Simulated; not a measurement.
# Ti3SiO8: the cell at several levels of theory

How does the equilibrium cell of Ti3SiO8 built on the rutile host prototype depend on the functional? It is relaxed with PBE, r2SCAN and PBEsol. This is a trial cell built on a prototype, not taken from a measured structure, and it needn't be the compound's ground state.

Program: an electronic-structure code. PAW datasets, plane waves, zero pressure. Computed, not measured; no magnetism was allowed, and the structure may never have been made.

## 1. Starting point

This is the cell as the run starts from it, not yet at rest; its lengths are not the crystal's.

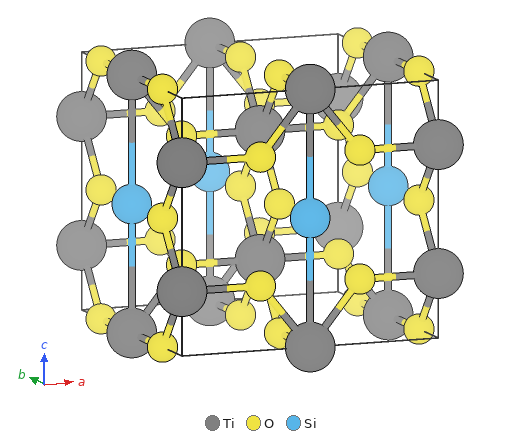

View slightly off an axis; titanium grey, oxygen yellow, silicon blue. The conventional cell is drawn.

As a file:

```xyz
12
Lattice="3.4496 -3.4496 0.0000 3.4496 3.4496 0.0000 0.0000 0.0000 6.5681" Properties=species:S:1:pos:R:3 pbc="T T T"
Ti    3.4496    0.0000    0.0000
Ti    0.0000    0.0000    4.9261
O     1.3387    0.0000    0.0000
O     5.5606    0.0000    0.0000
O     3.4496   -1.3387    4.9261
O     3.4496    1.3387    4.9261
Si    3.4496    0.0000    3.2840
Ti    0.0000    0.0000    1.6420
O     1.3387    0.0000    3.2840
O     5.5606    0.0000    3.2840
O     3.4496   -1.3387    1.6420
O     3.4496    1.3387    1.6420
```

## 2. PBE: cell and atoms

Input file input.yaml:

```yaml
crystal:
  lattice:
    - [3.44963735, -3.44963735, 0.0]
    - [3.44963735, 3.44963735, 0.0]
    - [0.0, 0.0, 6.56808476]
  atoms:
    - { symbol: Ti, position: [0.5, 0.5, 0.0] }
    - { symbol: Ti, position: [0.0, 0.0, 0.75] }
    - { symbol: O, position: [0.1940277, 0.1940277, 0.0] }
    - { symbol: O, position: [0.8059723, 0.8059723, 0.0] }
    - { symbol: O, position: [0.6940277, 0.3059723, 0.75] }
    - { symbol: O, position: [0.3059723, 0.6940277, 0.75] }
    - { symbol: Si, position: [0.5, 0.5, 0.5] }
    - { symbol: Ti, position: [0.0, 0.0, 0.25] }
    - { symbol: O, position: [0.1940277, 0.1940277, 0.5] }
    - { symbol: O, position: [0.8059723, 0.8059723, 0.5] }
    - { symbol: O, position: [0.6940277, 0.3059723, 0.25] }
    - { symbol: O, position: [0.3059723, 0.6940277, 0.25] }
kpoints:
  mp_grid: { grid: [6, 6, 4] }
hamiltonian:
  xc: pbe
scf:
  occupations: { method: fermi_dirac, width: 0.02 }
relax:
  f_tol: 0.005
  cell: {}
```

The program printed:

```text
Engine: dft, x86_64-unknown-linux-gnu
Pseudopotentials: kind: paw
Pseudopotential: Ti, paw, valence charge 12, recommended cutoff 420 eV (normal), Ti.paw
Pseudopotential: O, paw, valence charge 6, recommended cutoff 420 eV (normal), O.paw
Pseudopotential: Si, paw, valence charge 4, recommended cutoff 420 eV (normal), Si.paw
Functional definition: PBE
  parameter kappa = 0.804
  parameter beta = 0.06672455060314922
  exchange = pbe_x(kappa = kappa, mu = beta*pi^2/3)
  correlation = pbe_c(beta = beta)
Crystal: 12 atoms, lattice volume = 156.320 Å³
Basis set: ecut = 420 eV, 3049 PW (Γ), exchange–correlation on 72×72×90 points (8 copies of the dense FFT grid, shifted against one another)
Bands: 56, of which v1, the nominal top of the filled ones, is band 44 counted from 1 (43 counted from 0)
Symmetry: 8 space group operations
Space group: Cmmm (ITA 65), of the structure as read, at distance tolerance 5.4e-5 Å
k-points: 39 of 144
Non-local potential: Ti, projectors of the file, l = 0: 3, l = 1: 2, l = 2: 3, l = 3: 1
Non-local potential: O, projectors of the file, l = 0: 2, l = 1: 2, l = 2: 1
Non-local potential: Si, projectors of the file, l = 0: 2, l = 1: 2, l = 2: 2
PAW form: soft (Blöchl's): semilocal exchange-correlation on the pseudo side does not see the compensation charge
PAW one-centre angular grid: Ti, 590 points (default); XC on 64 Gauss nodes
PAW one-centre angular grid: O, 110 points (default); XC on 64 Gauss nodes
PAW one-centre angular grid: Si, 110 points (default); XC on 64 Gauss nodes
Initial density: superposition of atomic densities (neutral atoms: chi_scale 0, normalization atom), corrected by the library's trained network
Initial wavefunctions: pseudopotential atomic-orbital guess
Functional: x = pbe(κ = 0.804, μ = 0.2195149727645171), c = pbe(β = 0.06672455060314922)
SCF iter   1: F=—  HF=-12683.002614 eV  |F-HF|=—  |Δ(HF+E_count)|=         —  Δρ=4.78e-3  dr2=3.67e-2  ethr=1.77e-3  ⟨swp⟩=6.0  Hψ=8214  notcnv=0
preconditioner: auto → Resta (q_TF=auto, 2.479 Å⁻¹)  ε∞=8.9  [insulator: Δε(μ)=0.916 eV  Ē_g=8.444 eV  σ=0.020 eV  W_gap=1.00  n_scr=36 (ndim 8)  ℏωp=23.8 eV  f_vac=0.033  D(μ)=0.00/eV (n_scr^D=0)  ε∞_Penn≈8.9]
SCF iter   2: F=—  HF=-12683.001056 eV  |F-HF|=—  |Δ(HF+E_count)|=   1.56e-3  Δρ=3.66e-3  dr2=1.57e-2  ethr=4.17e-5  ⟨swp⟩=3.5  Hψ=4542  notcnv=0  defer=117
SCF iter   3: F=—  HF=-12682.999706 eV  |F-HF|=—  |Δ(HF+E_count)|=   1.35e-3  Δρ=1.56e-3  dr2=2.63e-3  ethr=1.79e-5  ⟨swp⟩=2.0  Hψ=3342  notcnv=0  defer=117
SCF iter   4: F=—  HF=-12683.000297 eV  |F-HF|=—  |Δ(HF+E_count)|=   5.91e-4  Δρ=5.54e-4  dr2=6.02e-4  ethr=2.99e-6  ⟨swp⟩=2.0  Hψ=3269  notcnv=0  defer=117
SCF iter   5: F=—  HF=-12682.999884 eV  |F-HF|=—  |Δ(HF+E_count)|=   4.13e-4  Δρ=2.01e-4  dr2=5.87e-5  ethr=6.84e-7  ⟨swp⟩=2.0  Hψ=2729  notcnv=0  defer=117
SCF iter   6: F=—  HF=-12683.000128 eV  |F-HF|=—  |Δ(HF+E_count)|=   2.45e-4  Δρ=9.08e-5  dr2=1.68e-5  ethr=6.67e-8  ⟨swp⟩=2.1  Hψ=3111  notcnv=0  defer=117
SCF iter   7: F=—  HF=-12683.000130 eV  |F-HF|=—  |Δ(HF+E_count)|=   1.97e-6  Δρ=5.49e-5  dr2=7.29e-6  ethr=1.91e-8  ⟨swp⟩=2.0  Hψ=3209  notcnv=0  defer=117
SCF iter   8: F=—  HF=-12683.000131 eV  |F-HF|=—  |Δ(HF+E_count)|=   2.96e-7  Δρ=2.05e-5  dr2=7.72e-7  ethr=8.29e-9  ⟨swp⟩=2.0  Hψ=2883  notcnv=0  defer=117
SCF iter   9: F=—  HF=-12683.000131 eV  |F-HF|=—  |Δ(HF+E_count)|=   3.80e-7  Δρ=1.32e-5  dr2=3.17e-7  ethr=8.77e-10  ⟨swp⟩=2.0  Hψ=3124  notcnv=0  defer=117
SCF iter  10: F=-12683.000131 eV  HF=-12683.000131 eV  |F-HF|=1.12e-8  |Δ(HF+E_count)|=   4.10e-8  Δρ=4.77e-6  dr2=3.71e-8  ethr=1.14e-10  ⟨swp⟩=3.0  Hψ=7300  notcnv=0
SCF 1 converged in 10 iterations: F = -12683.000131 eV  dr2 = 3.71e-8
relax step   1: F+E_penalty+E_count = -12683.00013102 eV  Δ(F+E_penalty+E_count) = +0.000e0 eV  max|allowed force component| = 9.917e-1 eV/Å  Δτ_max = 0.0000 Å  P = -34.776 GPa  Ω = 156.320 Å³  (10 SCF iters, dr2 threshold 1.00e-7 eV, accepted)
[... from here on, the SCF cycles and remarks between the steps are left out ...]
relax step   2: F+E_penalty+E_count = -12686.61516406 eV  Δ(F+E_penalty+E_count) = -3.615e0 eV  max|allowed force component| = 1.041e0 eV/Å  Δτ_max = 0.0287 Å  P = -25.232 GPa  Ω = 139.540 Å³  energy of the carried Pulay correction = +6.795e-2 eV  (7 SCF iters, dr2 threshold 1.20e-6 eV, accepted)
relax step   3: F+E_penalty+E_count = -12688.83280706 eV  Δ(F+E_penalty+E_count) = -2.218e0 eV  max|allowed force component| = 5.891e-1 eV/Å  Δτ_max = 0.0792 Å  P = -7.464 GPa  Ω = 124.505 Å³  energy of the carried Pulay correction = +1.358e-1 eV  (7 SCF iters, dr2 threshold 1.20e-6 eV, accepted)
relax step   4: F+E_penalty+E_count = -12688.98466765 eV  Δ(F+E_penalty+E_count) = -1.519e-1 eV  max|allowed force component| = 3.299e-1 eV/Å  Δτ_max = 0.0545 Å  P = +3.558 GPa  Ω = 118.696 Å³  energy of the carried Pulay correction = +1.640e-1 eV  (6 SCF iters, dr2 threshold 1.20e-6 eV, accepted)
relax step   5: F+E_penalty+E_count = -12689.02165604 eV  Δ(F+E_penalty+E_count) = -3.699e-2 eV  max|allowed force component| = 9.229e-2 eV/Å  Δτ_max = 0.0193 Å  P = -0.265 GPa  Ω = 120.319 Å³  energy of the carried Pulay correction = +1.560e-1 eV  (6 SCF iters, dr2 threshold 1.20e-6 eV, accepted)
relax step   6: F+E_penalty+E_count = -12689.02347968 eV  Δ(F+E_penalty+E_count) = -1.824e-3 eV  max|allowed force component| = 3.978e-2 eV/Å  Δτ_max = 0.0044 Å  P = -0.103 GPa  Ω = 120.183 Å³  energy of the carried Pulay correction = +1.566e-1 eV  (6 SCF iters, dr2 threshold 5.32e-7 eV, accepted)
relax step   7: F+E_penalty+E_count = -12689.02391158 eV  Δ(F+E_penalty+E_count) = -4.319e-4 eV  max|allowed force component| = 2.258e-2 eV/Å  Δτ_max = 0.0015 Å  P = +0.034 GPa  Ω = 120.103 Å³  energy of the carried Pulay correction = +1.570e-1 eV  (6 SCF iters, dr2 threshold 9.89e-8 eV, accepted)
relax step   8: F+E_penalty+E_count = -12689.02386021 eV  Δ(F+E_penalty+E_count) = +5.137e-5 eV  max|allowed force component| = 2.812e-3 eV/Å  Δτ_max = 0.0010 Å  P = -0.005 GPa  Ω = 120.123 Å³  energy of the carried Pulay correction = +1.569e-1 eV  (6 SCF iters, dr2 threshold 3.19e-8 eV, accepted)
relax step   9: F+E_penalty+E_count = -12688.97979209 eV  Δ(F+E_penalty+E_count) = +4.407e-2 eV  max|allowed force component| = 2.124e-3 eV/Å  Δτ_max = 0.0000 Å  P = -0.767 GPa  Ω = 120.123 Å³  stress off target by 7.73e-1 GPa  SCF on the basis re-selected at this cell (its energy is not comparable with the rows above)  (7 SCF iters)
relax step  10: F+E_penalty+E_count = -12688.98310232 eV  Δ(F+E_penalty+E_count) = -3.310e-3 eV  max|allowed force component| = 1.638e-2 eV/Å  Δτ_max = 0.0015 Å  P = +0.115 GPa  Ω = 119.645 Å³  energy of the carried Pulay correction = +2.331e-3 eV  (6 SCF iters, dr2 threshold 1.20e-6 eV, accepted)
relax step  11: F+E_penalty+E_count = -12688.98286432 eV  Δ(F+E_penalty+E_count) = +2.380e-4 eV  max|allowed force component| = 1.917e-3 eV/Å  Δτ_max = 0.0005 Å  P = +0.000 GPa  Ω = 119.702 Å³  energy of the carried Pulay correction = +2.057e-3 eV  (6 SCF iters, dr2 threshold 4.78e-8 eV, accepted)
relax step  12: F+E_penalty+E_count = -12688.98094589 eV  Δ(F+E_penalty+E_count) = +1.918e-3 eV  max|allowed force component| = 1.946e-3 eV/Å  Δτ_max = 0.0000 Å  P = -0.025 GPa  Ω = 119.702 Å³  stress off target by 2.87e-2 GPa  SCF on the basis re-selected at this cell (its energy is not comparable with the rows above)  (8 SCF iters)
basis re-selected at this cell: Δ(F+E_penalty+E_count) = +1.918e-3 eV, ΔP = -0.025 GPa vs the last step (what re-selecting the basis moved, of the pressure what is left beyond the Pulay correction that the steps carried, after the strain that the cell walked since its last selection, with what the two solves' SCF thresholds leave and, on support functions, any second-order correction that the steps lacked; it is no measure of the basis error at this ecutwfc). This SCF's stress stands 2.87e-2 GPa from its target on what of the cell is left free (relax.cell.stress_tol is 5.00e-2 GPa) and its largest allowed force component is 1.95e-3 eV/Å (relax.f_tol is 5.00e-3 eV/Å): within both
SCF converged after 8 iterations
Free energy (F): -12688.980946 eV
Harris-Foulkes:  -12688.980946 eV  (|F-HF|=1.82e-12)
Internal energy: -12688.980946 eV  (E = F + TS)
E sigma→0 (E₀):  -12688.980946 eV
Fermi energy:    9.935791 eV
--- Per-component energies (eV) ---
  E_band       = -576.002571
  E_kinetic    = 2270.453405
  E_local      = -5354.782575  (includes V_loc(G=0)·N_el)
  E_nonlocal   = 411.863906
  E_hartree    = 2029.197906
  E_xc         = -943.340470
  E_vxc        = -1173.562231  (∫ρ·V_xc dr)
  E_paw        = -4912.650969  (= ΣΔE_a)
  E_vpaw       = -788.391398  (= ΣTr[D̂ρ^β])
  E_aug_tail   = 0.020510  (compensation charges beyond the density's cutoff)
  E_ewald      = -6189.742658
  E_smearing   = -0.000000  (= −TS)
  E_closure    = 0.000000  (closes the sum)
  Σ components = -12688.980946   (vs F -12688.980946, Δ=0.00e0)
--- Forces (eV/Å), atoms counted from 1 ---
  atom   1  Ti     0.00000000     0.00000000     0.00000000
  atom   2  Ti     0.00000000    -0.00000000    -0.00194583
  atom   3  O      0.00180884     0.00000000    -0.00000000
  atom   4  O     -0.00180884    -0.00000000     0.00000000
  atom   5  O     -0.00000000    -0.00074020     0.00086701
  atom   6  O      0.00000000     0.00074020     0.00086701
  atom   7  Si    -0.00000000    -0.00000000     0.00000000
  atom   8  Ti     0.00000000     0.00000000     0.00194583
  atom   9  O     -0.00187091    -0.00000000     0.00000000
  atom  10  O      0.00187091     0.00000000     0.00000000
  atom  11  O     -0.00000000    -0.00074020    -0.00086701
  atom  12  O      0.00000000     0.00074020    -0.00086701
  max |Σ_I F_I| component: 8.67e-19 eV/Å
--- Stress (GPa, compression-positive) ---
       -0.018375      -0.000000      -0.000000
       -0.000000      -0.026855      -0.000000
       -0.000000      -0.000000      -0.028658
  P = ⅓ Tr σ = -0.0246 GPa (-0.246 kbar)
--- Band table (eV; the first three rows and the last of 39) ---
  k-point 0: bands = ["-48.0539", "-47.9257", "-47.8759", "-24.5463", "-24.3454", "-24.3398", "-24.2910", "-24.1529", "-24.0974", "-24.0676", "-24.0669", "-24.0348", "-10.1950", "-8.4838", "-8.3640", "-8.2148", "-7.8723", "-7.7257", "-7.6544", "-7.6320", "1.3164", "3.4273", "3.6924", "4.0816", "4.1279", "4.1940", "4.3577", "4.8872", "5.0991", "5.2210", "5.4606", "5.7490", "6.1506", "6.3248", "6.5963", "6.7569", "6.7850", "6.8390", "7.1143", "7.8230", "8.1725", "8.5702", "8.6711", "9.1496", "10.7365", "11.1300", "11.5127", "11.5935", "11.9265", "11.9276", "12.3071", "12.4594", "12.9028", "13.6184", "14.0038", "14.8387"]
[... 3 lines left out ...]
--- Relaxed structure (10 steps of the walk, 10 accepted, 2 SCFs on fresh bases) ---
  F+E_penalty+E_count = -12688.98094589 eV   max|allowed force component| = 1.946e-3 eV/Å   (the final SCF, on the basis selected at the relaxed cell)
  cell:  # Å, volume = 119.7015 Å³
    - [3.212831963807125, -3.203204784155471, 0.0]
    - [3.212831963807125, 3.203204784155471, 0.0]
    - [0.0, 0.0, 5.815632631318731]
  atoms:
    - { symbol: Ti, position: [0.5, 0.5, -5.708715173735116e-19] }
    - { symbol: Ti, position: [-1.7122504443894625e-19, 1.6467724159233264e-19, 0.7443723759069957] }
    - { symbol: O, position: [0.19475592017585172, 0.19475592017585172, -5.708715173735116e-19] }
    - { symbol: O, position: [0.8052440798241485, 0.8052440798241485, -5.708715173735116e-19] }
    - { symbol: O, position: [0.6873500122944861, 0.3126499877055139, 0.730034619883908] }
    - { symbol: O, position: [0.3126499877055139, 0.6873500122944861, 0.730034619883908] }
    - { symbol: Si, position: [0.5, 0.5, 0.5000000000000001] }
    - { symbol: Ti, position: [-1.7122504443894627e-19, 1.6467724159233262e-19, 0.2556276240930045] }
    - { symbol: O, position: [0.20823863684701, 0.20823863684701, 0.5000000000000001] }
    - { symbol: O, position: [0.7917613631529903, 0.7917613631529903, 0.5000000000000001] }
    - { symbol: O, position: [0.687350012294486, 0.31264998770551394, 0.2699653801160923] }
    - { symbol: O, position: [0.3126499877055139, 0.6873500122944861, 0.2699653801160923] }
```

It took 15 s on 1 × NVIDIA H100 80GB HBM3 with 2 threads of AMD EPYC 7R13 (Zen 3), shared host; peak host memory 1.1 GiB.

The steps:

```csv
step,energy change (meV/atom),largest force (eV/Å),pressure (GPa),volume (Å³/atom)
1,0.0,0.9917,-34.78,13.027
2,-301.3,1.0411,-25.23,11.628
3,-486.1,0.5891,-7.46,10.375
4,-498.7,0.3299,3.56,9.891
5,-501.8,0.0923,-0.26,10.027
6,-501.9,0.0398,-0.10,10.015
7,-502.0,0.0226,0.03,10.009
8,-502.0,0.0028,0.00,10.010
9,-498.3,0.0021,-0.77,10.010
10,-498.6,0.0164,0.11,9.970
11,-498.6,0.0019,0.00,9.975
12,-498.4,0.0019,-0.02,9.975
```

Steps 9, 12 solve the same cell on a plane-wave basis chosen anew, so the energy can jump there without a move.

The table lists every geometry solved, with passes on a fresh basis, whose energies don't compare exactly with the rows above.

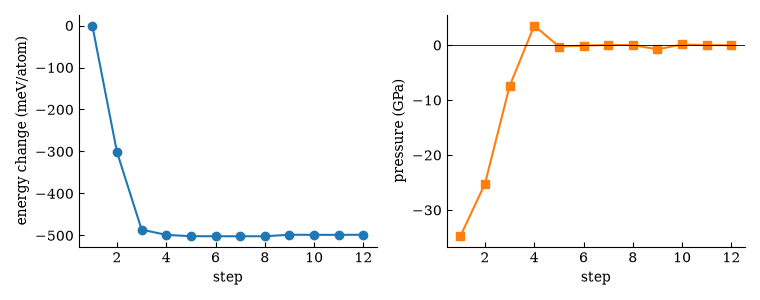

Energy and pressure along the relaxation.

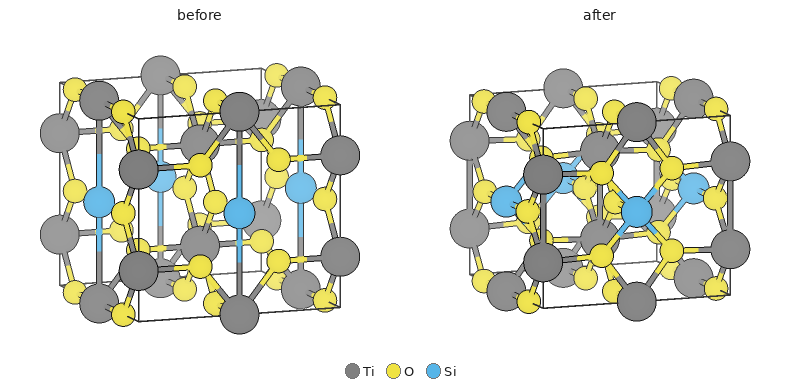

Start and end of the relaxation side by side.

```
                       before  after    change
                a (Å)   6.899  6.406   -7.14 %
                b (Å)   6.899  6.426   -6.86 %
                c (Å)   6.568  5.816  -11.46 %
     volume (Å³/atom)  13.027  9.975  -23.43 %
shortest distance (Å)   2.111  1.797  -14.86 %
          space group    Cmmm   Cmmm      same
```

[end of part 1 of 3]
